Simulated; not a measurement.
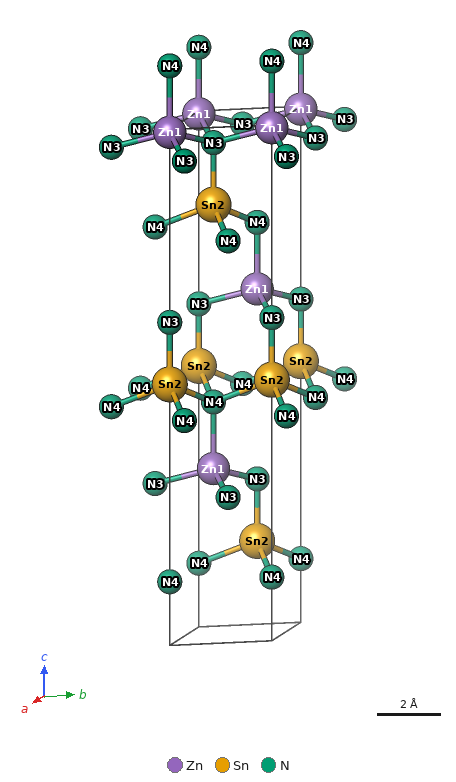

*The structure as given in the input (ball-and-stick view of the cell 3 times as large as that of the calculation, set on its symmetry axes, seen slightly off an axis; bonded neighbours outside the cell are drawn too; atoms are numbered from 1 in the order of the input).*

Near neighbours in the crystal (not all of them lie inside the picture): Zn has 4 N at 2.04 to 2.18 Å; Sn has 4 N at 2.03 to 2.13 Å; N has 1 Sn at 2.03 Å and 3 Zn at 2.04 Å; N has 3 Sn at 2.13 Å and 1 Zn at 2.18 Å.

Single-point calculation, with input and output: ZnSnN₂

ZnSnN₂ (4 atoms in the cell), computed with DFT, r2SCAN, plane waves, PAW, no spin polarisation.

The structure was built on a prototype by a generator; it need not be a known phase. The geometry comes from this level: r2SCAN (a point of a series of strains). It belongs to a series of runs on one base structure; here: uniaxial_z strain +3.0%. Figures and captions count atoms from 1; the log counts them from 0 in places.

Input
```yaml
crystal:
  lattice:
    - [1.6938911236, 0.9779684962, 5.6359900211]
    - [-1.6938911236, 0.9779684962, 5.6359900211]
    - [0.0, -1.9559369924, 5.6359900211]
  atoms:
    - { symbol: Zn, position: [1.0055288989, 0.0055288989, 0.0055288989] }
    - { symbol: Sn, position: [0.4939978091, 0.4939978091, 0.4939978091] }
    - { symbol: "N", position: [0.3738322367, 0.3738322367, 0.3738322367] }
    - { symbol: "N", position: [0.8766410555, 0.8766410555, 0.8766410555] }
kpoints:
  mp_grid: { grid: [8, 8, 8] }
  band_path:
    path:
      - [0.0, 0.0, 0.0]
      - [-0.5, -0.5, -0.5]
      - [-0.5, -0.187983075, -0.812016925]
      - [-0.187983075, 0.187983075, -0.5]
      - [0.0, 0.0, -0.5]
      - [0.0, 0.3439915375, -0.3439915375]
      - [-0.3439915375, 0.0, -0.6560084625]
      - [-0.5, 0.0, -0.5]
      - [0.22819, 0.22819, 0.22819]
    npoints: 1
hamiltonian:
  xc: r2scan
scf:
  occupations: { method: fermi_dirac, width: 0.02 }
  n_extra_bands: 5
output:
  forces: true
  stress: true
  eigenvalues: true
  write_density: true
  write_potential: true
  elf: true
  volumetric_format: npy
```

Hardware: 4 threads of Arm Neoverse V2, 24 GiB of memory available, shared host.

Launch command:
```bash
dft run input.yaml --threads 4 --pin off --max-ram 3686MiB --backend cpu --events-out ev --progress --plain --runs-dir out
```

What the program printed
```
basis.fft_grid_basis auto: the FFT boxes are laid along the combinations [[1, -1, 0], [0, 1, 0], [0, -1, 1]] of the cell's own vectors, 3.388, 5.966 and 3.388 Å long. The dense box has 25×45×25 points. Along the cell's own vectors, as sized, it would have 45×45×45, 3.24 times as many. Of the 6 symmetry operations that the crystal satisfies within crystal.symmetry.tolerance (time reversal apart; of a slab, those that keep its plane) the dense box along the cell's own vectors carries 6, and the one as laid loses 4 of those. basis.fft_grid_basis: typed keeps the cell's own vectors: state it where this run's energies or levels are differenced outside the engine with another run's, or held beside a run that keeps those vectors. Those combinations have planes normal to reciprocal vector 3, as the cell's own vectors have. Each planar average written beside output.write_density, output.write_potential has a row for each plane of the box: 25. The volumetric files lie along those combinations, not along the cell's own vectors: a cube or XSF file states them, and fields.json those of NumPy files.
scf.n_extra_bands = 5 over 18 filled bands (N_el = 36.0): the run solves 23 bands
Engine: dft, aarch64-unknown-linux-gnu
Pseudopotentials: kind: paw
Pseudopotential: Zn, paw, valence charge 12, recommended cutoff 500 eV (meta_gga), Zn.paw
Pseudopotential: Sn, paw, valence charge 14, recommended cutoff 500 eV (meta_gga), Sn.paw
Pseudopotential: N, paw, valence charge 5, recommended cutoff 500 eV (meta_gga), N.paw
Functional definition: r2SCAN
  parameter k0 = 0.174
  parameter k1 = 0.065
  parameter a1 = 4.9479
  exchange = r2scan_x(k0 = k0, k1 = k1, a1 = a1)
  correlation = r2scan_c
Crystal: 4 atoms, lattice volume = 56.019 Å³
Basis set: ecut = 500 eV, 1425 PW (Γ), FFT grids on a1−a2, a2, −a2+a3, exchange–correlation on 100×180×100 points (64 copies of the dense FFT grid, shifted against one another)
Bands: 23, of which v1, the nominal top of the filled ones, is band 18 counted from 1 (17 counted from 0)
Symmetry: 6 space group operations
Space group: R3m (ITA 160), of the structure as read, at distance tolerance 3.8e-5 Å
k-points: 65 of 512 (time reversal used)
Non-local potential: Zn, projectors of the file, l = 0: 2, l = 1: 2, l = 2: 3, l = 3: 1
Non-local potential: Sn, projectors of the file, l = 0: 2, l = 1: 2, l = 2: 2, l = 3: 2
Non-local potential: N, projectors of the file, l = 0: 2, l = 1: 2, l = 2: 1
PAW form: soft (Blöchl's): semilocal exchange-correlation on the pseudo side does not see the compensation charge
PAW frozen core: Zn, regenerated for the run's functional (the file was generated under x = pbe(κ = 0.804, μ = 0.2195149727645171), c = pbe(β = 0.06672455060314922))
PAW frozen core: Sn, regenerated for the run's functional (the file was generated under x = pbe(κ = 0.804, μ = 0.2195149727645171), c = pbe(β = 0.06672455060314922))
PAW frozen core: N, regenerated for the run's functional (the file was generated under x = pbe(κ = 0.804, μ = 0.2195149727645171), c = pbe(β = 0.06672455060314922))
PAW one-centre angular grid: Zn, 590 points (default); XC on 261 of its mesh's 2673 points in the sphere
PAW one-centre angular grid: Sn, 590 points (default); XC on 249 of its mesh's 2787 points in the sphere
PAW one-centre angular grid: N, 302 points (default); XC on 160 Gauss nodes
Initial density: superposition of atomic densities (neutral atoms: chi_scale 0, normalization atom), corrected by the library's trained network
Initial wavefunctions: pseudopotential atomic-orbital guess
Functional: x = r2scan, c = r2scan; τ floored in thin density (d = 2e-4 eV/Å³)
SCF iter   1: F=—  HF=-10133.755294 eV  |F-HF|=—  |Δ(HF+E_count)|=         —  Δρ=1.63e-2  dr2=1.00e-1  dr2_τ=1.30e-1  ethr=1.77e-3  ⟨swp⟩=6.1  Hψ=7608  notcnv=0
preconditioner: auto → Kerker (q_TF=auto, 2.534 Å⁻¹)  [metal: Δε(μ)=0.016 eV  Ē_g=16.513 eV  σ=0.020 eV  W_gap=0.20  n_scr=16 (ndim 8)  ℏωp=29.8 eV  f_vac=0.010  D(μ)=0.35/eV (n_scr^D=0)]
SCF iter   2: F=—  HF=-10133.780449 eV  |F-HF|=—  |Δ(HF+E_count)|=   2.52e-2  Δρ=5.11e-3  dr2=1.79e-2  dr2_τ=5.38e-4  ethr=2.79e-4  ⟨swp⟩=2.0  Hψ=2945  notcnv=0  defer=62
SCF iter   3: F=—  HF=-10133.776807 eV  |F-HF|=—  |Δ(HF+E_count)|=   3.64e-3  Δρ=4.38e-3  dr2=1.18e-2  dr2_τ=9.55e-5  ethr=4.98e-5  ⟨swp⟩=2.0  Hψ=2357  notcnv=0  defer=62
SCF iter   4: F=—  HF=-10133.774063 eV  |F-HF|=—  |Δ(HF+E_count)|=   2.74e-3  Δρ=1.06e-3  dr2=1.30e-3  dr2_τ=3.79e-5  ethr=3.29e-5  ⟨swp⟩=2.5  Hψ=2293  notcnv=0  defer=62
SCF iter   5: F=—  HF=-10133.774074 eV  |F-HF|=—  |Δ(HF+E_count)|=   1.03e-5  Δρ=5.67e-4  dr2=4.88e-4  dr2_τ=2.04e-5  ethr=3.61e-6  ⟨swp⟩=2.6  Hψ=2232  notcnv=0  defer=62
SCF iter   6: F=—  HF=-10133.773958 eV  |F-HF|=—  |Δ(HF+E_count)|=   1.16e-4  Δρ=2.07e-4  dr2=7.63e-5  dr2_τ=3.95e-6  ethr=1.36e-6  ⟨swp⟩=2.5  Hψ=2572  notcnv=0  defer=60
SCF iter   7: F=—  HF=-10133.773948 eV  |F-HF|=—  |Δ(HF+E_count)|=   1.03e-5  Δρ=1.23e-4  dr2=1.65e-5  dr2_τ=4.06e-7  ethr=2.12e-7  ⟨swp⟩=2.6  Hψ=2407  notcnv=0  defer=60
SCF iter   8: F=—  HF=-10133.773947 eV  |F-HF|=—  |Δ(HF+E_count)|=   3.61e-7  Δρ=5.66e-5  dr2=3.01e-6  dr2_τ=7.02e-8  ethr=4.59e-8  ⟨swp⟩=2.9  Hψ=2280  notcnv=0  defer=60
SCF iter   9: F=—  HF=-10133.773947 eV  |F-HF|=—  |Δ(HF+E_count)|=   3.39e-8  Δρ=2.00e-5  dr2=3.38e-7  dr2_τ=1.87e-8  ethr=8.37e-9  ⟨swp⟩=2.0  Hψ=2238  notcnv=0  defer=60
SCF iter  10: F=-10133.773947 eV  HF=-10133.773947 eV  |F-HF|=4.75e-8  |Δ(HF+E_count)|=   1.67e-8  Δρ=9.16e-6  dr2=8.31e-8  dr2_τ=5.69e-9  ethr=2.78e-10  ⟨swp⟩=14.0  Hψ=10786  notcnv=0
SCF 1 converged in 10 iterations: F = -10133.773947 eV  dr2 = 8.31e-8
  greatest PAW one-centre occupation: 0.992 electrons in one spin orbital (limit 2), on the Sn atom at site 1 (counted from 0), in its partial waves of l = 2
```

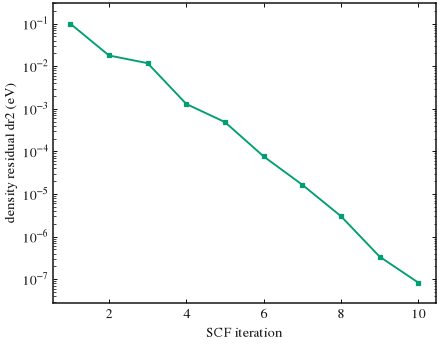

*Convergence of the self-consistent field: density residual dr2 against the SCF iteration.*

The residual falls at every step.

```
NSCF: frozen V_eff on 9 k-points
SCF converged after 10 iterations
Free energy (F): -10133.773947 eV
Harris-Foulkes:  -10133.773947 eV  (|F-HF|=4.75e-8)
Internal energy: -10133.773511 eV  (E = F + TS)
E sigma→0 (E₀):  -10133.773729 eV
Entropy (-TS):   -0.000436 eV (-0.109 meV/atom)
Fermi energy:    9.812219 eV
--- Per-component energies (eV) ---
  E_band       = -39.846625
  E_kinetic    = 575.219551
  E_local      = -2902.167857  (includes V_loc(G=0)·N_el)
  E_nonlocal   = 679.110437
  E_hartree    = 1368.433650
  E_xc         = -614.601943
  E_vxc        = -322.930044  (∫ρ·V_xc dr)
  E_paw        = -6274.378283  (= ΣΔE_a)
  E_vpaw       = -824.969067  (= ΣTr[D̂ρ^β])
  E_aug_tail   = -0.000013  (compensation charges beyond the density's cutoff)
  E_vtau       = 19.022319  (kinetic-family band-sum trace: ∫τ·v_τ [+ j·A + Jᵃ·Aᵃ] dr)
  E_ewald      = -2965.882625
  E_core_change = 0.493572  (= ΣΔE_core)
  E_smearing   = -0.000436  (= −TS)
  E_closure    = 0.000000  (closes the sum)
  Σ components = -10133.773947   (vs F -10133.773947, Δ=0.00e0)
--- Forces (eV/Å), atoms counted from 1 ---
  atom   1  Zn    -0.00000000     0.00000000     0.00064733
  atom   2  Sn     0.00000000     0.00000000    -0.00001823
  atom   3  N      0.00000000     0.00000000     0.00011408
  atom   4  N      0.00000000     0.00000000    -0.00064571
  max |Σ_I F_I| component: 9.75e-5 eV/Å
--- Stress (GPa, compression-positive) ---
       -2.004521       0.000000       0.000000
        0.000000      -2.004521       0.000000
        0.000000       0.000000      -6.894199
  P = ⅓ Tr σ = -3.6344 GPa (-36.344 kbar)
--- Band table (eV; the first three rows and the last of 65) ---
  k-point 0: bands = ["-13.0218", "-12.9628", "-12.9628", "-12.7115", "-12.7115", "-7.6455", "-4.9634", "2.2186", "3.5152", "3.5152", "3.8100", "4.1753", "4.1753", "7.0810", "7.0810", "8.7684", "8.9152", "9.8166", "9.8166", "13.1427", "16.6446", "17.3218", "17.3218"]
  k-point 1: bands = ["-13.0368", "-12.9513", "-12.9378", "-12.7277", "-12.7142", "-7.4428", "-4.8880", "2.3714", "3.5005", "3.5635", "3.8367", "4.1414", "4.1715", "6.0365", "6.8840", "8.4745", "8.7489", "9.5987", "10.2996", "13.9279", "15.8393", "17.1741", "17.5518"]
  k-point 2: bands = ["-13.0906", "-12.9097", "-12.8784", "-12.7621", "-12.7191", "-6.8820", "-4.7181", "2.5806", "3.5066", "3.6697", "3.8034", "3.9846", "4.1804", "4.9109", "6.4496", "7.2299", "8.1550", "9.0914", "11.5264", "14.2799", "15.6841", "16.9005", "17.9833"]
  k-point 64: bands = ["-13.0209", "-12.9628", "-12.9628", "-12.7114", "-12.7114", "-7.4903", "-5.3111", "2.4013", "3.5023", "3.5023", "4.1732", "4.1732", "5.5433", "5.6833", "7.1472", "7.1472", "9.7124", "9.7124", "10.5792", "13.0057", "16.8865", "17.5385", "17.5385"]
```

File bands.tsv
```
# k_distance	band_0	band_1	band_2	band_3	band_4	band_5	band_6	band_7	band_8	band_9	band_10	band_11	band_12	band_13	band_14	band_15	band_16	band_17	band_18	band_19	band_20	band_21	band_22
# fermi_ev = 9.812219
# lock_threshold_ev = 1e-6
# [0, 0, 0] at k_distance = 0.000000
# [-0.5, -0.5, -0.5] at k_distance = 0.557416
# [-0.5, -0.187983075, -0.812016925] at k_distance = 1.714787
# [-0.187983075, 0.187983075, -0.5] at k_distance = 2.110831
# [0, 0, -0.5] at k_distance = 2.808120
# [0, 0.3439915375, -0.3439915375] at k_distance = 3.473495
# [-0.3439915375, 0, -0.6560084625] at k_distance = 3.851362
# [-0.5, 0, -0.5] at k_distance = 4.430048
# [0.22819, 0.22819, 0.22819] at k_distance = 5.670399
# levels_relative_to = fermi_ev
# free_energy_ev = -10133.773947
# largest_residual_norms_ev = 7.977e-4 8.533e-4 5.676e-4 7.083e-4 6.094e-4 5.660e-4 6.510e-4 7.184e-4 1.585e-3 6.979e-4 4.506e-4 7.908e-4 7.474e-4 6.056e-4 1.153e-3 1.122e-3 6.863e-4 8.866e-4 1.166e-3 8.608e-4 1.002e-3 8.860e-4 2.271e-3
0.000000	-22.833970	-22.775017	-22.775017	-22.523733	-22.523733	-17.457755	-14.775657	-7.593659	-6.297001	-6.297001	-6.002269	-5.636915	-5.636915	-2.731184	-2.731184	-1.043812	-0.897005	0.004424	0.004424	3.330486	6.832397	7.509578	7.509578
0.557416	-22.833113	-22.774996	-22.774996	-22.523616	-22.523616	-17.302564	-15.123292	-7.410969	-6.309958	-6.309958	-5.639023	-5.639023	-4.268938	-4.128962	-2.665021	-2.665021	-0.099801	-0.099801	0.766972	3.193522	7.074280	7.726238	7.726238
1.714787	-22.928288	-22.671517	-22.655829	-22.586340	-22.567757	-15.246821	-14.363458	-8.145525	-6.479124	-6.152001	-5.922217	-5.722510	-5.631115	-5.290678	-4.520361	-3.253396	-2.708389	-2.470146	3.452414	4.251255	5.232978	6.783996	8.510626
2.110831	-22.928288	-22.671517	-22.655829	-22.586340	-22.567757	-15.246821	-14.363458	-8.145525	-6.479124	-6.152001	-5.922217	-5.722510	-5.631115	-5.290678	-4.520361	-3.253396	-2.708389	-2.470146	3.452414	4.251255	5.232978	6.783996	8.510626
2.808120	-22.986567	-22.670056	-22.617044	-22.605866	-22.525962	-15.534747	-14.448509	-8.362727	-6.482726	-6.060096	-5.821696	-5.526246	-5.286954	-4.795540	-3.939947	-3.893090	-3.279309	-1.421231	2.671545	3.815860	6.423598	6.897284	8.369333
3.473495	-22.927412	-22.668064	-22.659568	-22.583660	-22.571029	-15.232696	-14.360589	-8.125821	-6.521631	-6.124532	-5.959322	-5.733017	-5.601809	-5.221735	-4.587426	-3.263887	-2.805060	-2.461688	3.533817	4.267433	5.433077	6.577216	8.500265
3.851362	-22.927412	-22.668064	-22.659568	-22.583660	-22.571029	-15.232696	-14.360589	-8.125821	-6.521631	-6.124532	-5.959322	-5.733017	-5.601809	-5.221735	-4.587426	-3.263887	-2.805060	-2.461688	3.533817	4.267433	5.433077	6.577216	8.500265
4.430048	-22.986863	-22.671286	-22.617034	-22.605027	-22.525901	-15.555769	-14.376152	-8.607949	-6.476556	-6.055212	-5.988230	-5.522599	-5.512005	-4.982227	-4.147890	-3.390783	-1.797828	-1.139883	1.606856	2.658377	5.830459	7.245145	8.078142
5.670399	-22.833600	-22.775008	-22.775008	-22.523683	-22.523683	-17.394994	-14.924091	-7.497837	-6.302616	-6.302616	-5.637857	-5.637857	-5.609274	-2.703033	-2.703033	-2.381204	-0.040376	-0.040376	0.154802	3.286062	6.869741	7.601381	7.601381
```

File rho_z.tsv
```
# z_ang	rho[e/angstrom^3]
# format = dft-planar-average/11
# lattice	1.693891124	0.977968496	5.635990021
# lattice	-1.693891124	0.977968496	5.635990021
# lattice	0.000000000	-1.955936992	5.635990021
# sites	4
# site	30	1.693891124	0.977968496	5.729472478
# site	50	0.000000000	0.000000000	8.352500168
# site	7	0.000000000	0.000000000	6.320744267
# site	7	0.000000000	0.000000000	14.822220723
0.000000	1.064756e0
0.238630	9.666515e-1
0.477259	7.469950e-1
0.715889	5.389260e-1
0.954519	4.183944e-1
1.193148	3.843912e-1
1.431778	4.093724e-1
1.670408	4.714854e-1
1.909037	5.595602e-1
2.147667	6.668025e-1
2.386297	7.792312e-1
2.624926	8.679021e-1
2.863556	8.990852e-1
3.102186	8.568008e-1
3.340815	7.548786e-1
3.579445	6.277571e-1
3.818075	5.117056e-1
4.056704	4.319336e-1
4.295334	3.972791e-1
4.533964	4.015606e-1
4.772593	4.343893e-1
5.011223	4.975478e-1
5.249853	6.112159e-1
5.488482	7.882990e-1
5.727112	9.791876e-1
```

File v_z.tsv
```
# z_ang	v_es[eV]	v_tot[eV]
# format = dft-planar-average/11
# xc	r2scan
# density_cutoff_ev	2000
# datasets	Zn=:simpson_from_first_knot:soft:shift=0	Sn=:simpson_from_first_knot:soft:shift=0	N=:simpson_from_first_knot:soft:shift=0
# lattice	1.693891124	0.977968496	5.635990021
# lattice	-1.693891124	0.977968496	5.635990021
# lattice	0.000000000	-1.955936992	5.635990021
# sites	4
# site	30	1.693891124	0.977968496	5.729472478
# site	50	0.000000000	0.000000000	8.352500168
# site	7	0.000000000	0.000000000	6.320744267
# site	7	0.000000000	0.000000000	14.822220723
0.000000	4.636731e0	-6.818387e0
0.238630	5.387171e0	-5.970356e0
0.477259	6.094825e0	-5.109779e0
0.715889	6.502214e0	-4.549826e0
0.954519	6.349615e0	-4.537864e0
1.193148	5.786182e0	-5.019276e0
1.431778	5.169933e0	-5.739638e0
1.670408	4.775981e0	-6.374526e0
1.909037	4.737745e0	-6.734993e0
2.147667	5.053549e0	-6.807666e0
2.386297	5.712245e0	-6.514574e0
2.624926	6.635575e0	-5.852567e0
2.863556	7.592454e0	-5.008284e0
3.102186	8.349568e0	-4.135456e0
3.340815	8.747098e0	-3.435612e0
3.579445	8.728110e0	-3.064858e0
3.818075	8.260791e0	-3.093422e0
4.056704	7.392453e0	-3.607559e0
4.295334	6.331222e0	-4.473229e0
4.533964	5.311620e0	-5.417948e0
4.772593	4.516376e0	-6.282427e0
5.011223	3.990635e0	-6.984090e0
5.249853	3.704779e0	-7.462251e0
5.488482	3.693752e0	-7.637223e0
5.727112	4.021411e0	-7.415821e0
```

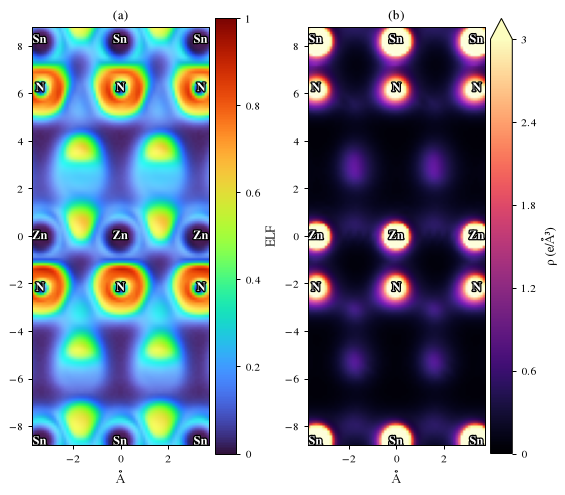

*(a) ELF; (b) valence charge density (pseudo) on the (100) plane of the conventional cell.*

The plane passes through Zn, Sn and N nuclei. Sn–N (2.03 Å): ρ at the midpoint is about 0.79 e/Å³; the ELF is about 0.40 at the midpoint. Zn–N (2.18 Å): the density is about 0.42 e/Å³ at the midpoint; the ELF is about 0.25 at the midpoint. Away from the nuclei the density in this plane falls to 0.02 e/Å³ at its lowest. In a PAW calculation such maps are meaningful between the atoms, not at the nuclei.

Key numbers

- outcome: converged
- space group (tolerance 0.01 Å): R3m (160)
- electrons treated: 36
- free energy: −10133.7739 eV
- Fermi energy: 9.812 eV
- band gap: none (metallic)
- pressure: −3.63 GPa
- largest force (length of the vector): 0.001 eV/Å
- wall time: 9 s (CPU time 34 s)
- peak memory: 0.55 GiB
